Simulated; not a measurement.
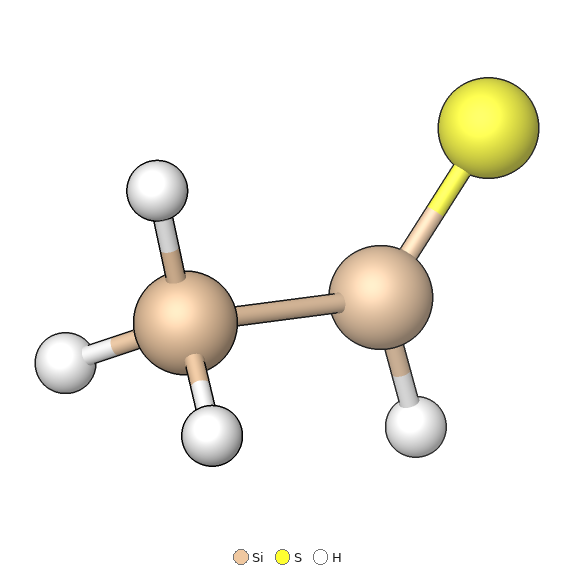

The picture shows a molecular structure as a ball-and-stick model. Every bond is drawn as one stick, whatever its order.

The computed structure is the end point of a PBE0-D4/def2-TZVP optimisation.

### Which formula does it have?

H₄SSi₂, 7 atoms: 4 hydrogen, 1 sulfur and 2 silicon.

### Give the symmetry (Schoenflies symbol).

Cs.

### How many sets of symmetry-equivalent atoms are there?

6: 1 Si, 1 S, 1 H, 1 Si, 2 H, 1 H.

### How many bonds of each kind are drawn?

4 Si–H, 1 S–Si, 1 Si–Si. Sticks follow a distance rule.

Time and hardware: the PBE0-D4/def2-TZVP relaxation behind this (7 atoms in its input) took 21 s (wall time) on 4 threads of Arm Neoverse V2. The host was shared, so the time is rough. The program was a development build.
